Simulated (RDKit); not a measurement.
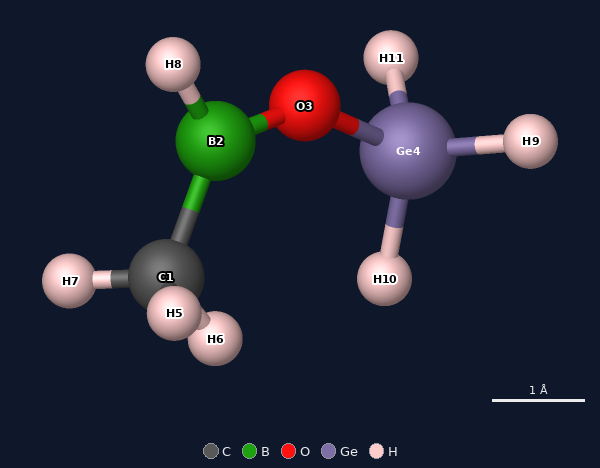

The structure as given in the input (ball-and-stick view, seen at a tilt; atoms are numbered from 1 in the order of the input). Sticks mark near contacts. Bond lengths as drawn: B–C 1.59 Å, B–H 1.18 Å, B–O 1.33 Å, C–H 1.09 Å, Ge–H 1.50 to 1.51 Å and Ge–O 1.73 Å.

**Geometry relaxation, with input and output: CH₇BGeO**

The run: geometry relaxation of CH₇BGeO. Method and program: UFF (RDKit 2026.09.1).

The geometry comes from this level: GFN2-xTB.

Input file (ff.py):
```python
import json
import numpy as np
from rdkit import Chem
from rdkit.Chem import AllChem

mol = Chem.MolFromMolFile("mol.sdf", removeHs=False)
symbols = [a.GetSymbol() for a in mol.GetAtoms()]
start = mol.GetConformer().GetPositions().copy()

ff = AllChem.UFFGetMoleculeForceField(mol)
e0 = ff.CalcEnergy()
print(f"start   E = {e0:.5f} kcal/mol")
path, flag, n = [], 1, 0
while flag and n < 2000:
    flag = ff.Minimize(maxIts=50, forceTol=0.0001)
    n += 50
    path.append((n, ff.CalcEnergy(), mol.GetConformer().GetPositions().tolist()))
    print(f"{n:5d}   E = {path[-1][1]:.5f} kcal/mol")
print("converged" if flag == 0 else "iteration limit reached")
final = mol.GetConformer().GetPositions()
for a, p in zip(symbols, final):
    print(f"{a:<2} {p[0]:11.5f} {p[1]:11.5f} {p[2]:11.5f}")
print(f"energy gained {e0 - path[-1][1]:.4f} kcal/mol")
json.dump(dict(symbols=symbols, start=start.tolist(), start_energy=e0, energy=path[-1][1], final=final.tolist(), path=path, success=flag == 0), open("results.json", "w"))
```

File mol.sdf:
```

     RDKit          3D

 11 10  0  0  0  0  0  0  0  0999 V2000
   -0.5744    1.5414    0.5337 C   0  0  0  0  0  0  0  0  0  0  0  0
   -0.9559    0.0132    0.7163 B   0  0  0  0  0  0  0  0  0  0  0  0
   -0.2809   -0.9823    0.1490 O   0  0  0  0  0  0  0  0  0  0  0  0
    1.0483   -1.4089   -0.8785 Ge  0  0  0  0  0  4  0  0  0  0  0  0
   -1.4117    2.1035    0.1266 H   0  0  0  0  0  0  0  0  0  0  0  0
    0.2795    1.6830   -0.1271 H   0  0  0  0  0  0  0  0  0  0  0  0
   -0.3380    1.9978    1.4928 H   0  0  0  0  0  0  0  0  0  0  0  0
   -1.8794   -0.2937    1.3832 H   0  0  0  0  0  0  0  0  0  0  0  0
    0.4017   -1.9386   -2.1210 H   0  0  0  0  0  0  0  0  0  0  0  0
    1.9537   -0.2441   -1.1772 H   0  0  0  0  0  0  0  0  0  0  0  0
    1.7572   -2.4712   -0.0979 H   0  0  0  0  0  0  0  0  0  0  0  0
  2  1  1  0
  3  2  1  0
  4  3  1  0
  5  1  1  0
  6  1  1  0
  7  1  1  0
  8  2  1  0
  9  4  1  0
 10  4  1  0
 11  4  1  0
M  END
$$$$
```

Run as:
```bash
python ff.py
```

What the program printed:
```
start   E = 66.82192 kcal/mol
   50   E = -0.64186 kcal/mol
  100   E = -0.64213 kcal/mol
converged
C     -0.32933     1.54237     0.79104
B     -0.77231     0.02640     0.62127
O      0.21063    -1.04829     0.75352
Ge     0.74822    -1.40893    -0.91776
H     -1.21664     2.20223     0.70038
H      0.40608     1.80640     0.00354
H      0.13320     1.68301     1.78957
H     -1.91413    -0.23788     0.46685
H     -0.46665    -1.82235    -1.78900
H      1.43703    -0.16379    -1.53452
H      1.76401    -2.57906    -0.88499
energy gained 67.4640 kcal/mol
```

Trajectory as extended XYZ (Å, eV, eV/Å), 2 frames, from step=50 to step=100:
```
11
Properties=species:S:1:pos:R:3 step=50 energy=-0.02783
C    -0.3314    1.5427    0.7898
B    -0.7716    0.0258    0.6215
O     0.2134   -1.0470    0.7539
Ge    0.7499   -1.4086   -0.9176
H    -1.2206    2.2005    0.7035
H     0.3998    1.8090   -0.0008
H     0.1352    1.6842    1.7863
H    -1.9135   -0.2409    0.4713
H    -0.4668   -1.8129   -1.7906
H     1.4478   -0.1671   -1.5315
H     1.7578   -2.5856   -0.8857
11
Properties=species:S:1:pos:R:3 step=100 energy=-0.02785
C    -0.3293    1.5424    0.7910
B    -0.7723    0.0264    0.6213
O     0.2106   -1.0483    0.7535
Ge    0.7482   -1.4089   -0.9178
H    -1.2166    2.2022    0.7004
H     0.4061    1.8064    0.0035
H     0.1332    1.6830    1.7896
H    -1.9141   -0.2379    0.4668
H    -0.4667   -1.8223   -1.7890
H     1.4370   -0.1638   -1.5345
H     1.7640   -2.5791   -0.8850
```

Summary:

```csv
quantity,value
outcome,converged
total energy,−0.001023 hartree
hardware,"1 thread of Arm Neoverse V1, 24 GiB of memory available, shared host"
peak memory,0.073 GiB
```

The RDKit run behind this (11 atoms in its input) took 0.2 s of wall time on one thread of Arm Neoverse V1. The machine was shared with other jobs.
